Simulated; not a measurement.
# Infrared and Raman lines of CdF₂

CdF₂ in the trigonal space group P3̄m1, with a = 3.454 Å and c = 3.904 Å. The modes were computed with LDA by linear response (a plane-wave cutoff of 420 eV and 9 × 9 × 8 k-points), at the computed lattice constants. Each line is drawn with a width of 8 cm⁻¹, chosen for the plot; the lines are those of transverse modes, and the longitudinal ones of polar modes lie higher.

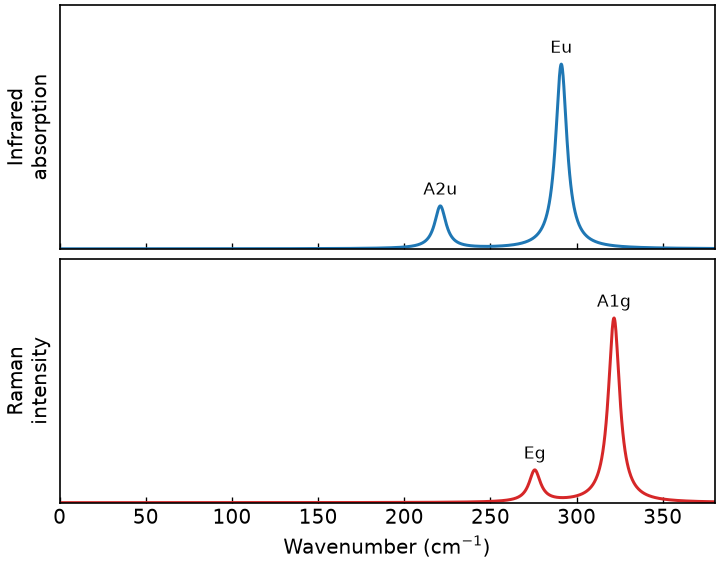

Of the 9 modes at the zone centre three are acoustic. The other 6 lie at four frequencies. In the infrared spectrum the Eu mode at 291.1 cm⁻¹ stands out. The strongest Raman line is the A1g one at 321.7 cm⁻¹. No mode appears in both spectra, as must be in a crystal with inversion symmetry. Away from the zone centre this structure has imaginary frequencies with LDA, so it isn't stable at this level.

| frequency (cm⁻¹) | modes | symmetry | infrared (strongest = 100) | Raman (strongest = 100) |
| --- | --- | --- | --- | --- |
| 220.9 | 1 | A2u | 23 | 0 |
| 275.7 | 2 | Eg | 0 | 17 |
| 291.1 | 2 | Eu | 100 | 0 |
| 321.7 | 1 | A1g | 0 | 100 |

This is a hypothetical crystal: its structure was drawn up for calculations, not measured.

Cost of the run (DFPT phonons and Raman tensors, LDA, CdF2, 3 atoms, k-mesh 9×9×8, cutoff 420 eV): 6.5 min of wall time on 4 threads of Arm Neoverse V2, shared host.
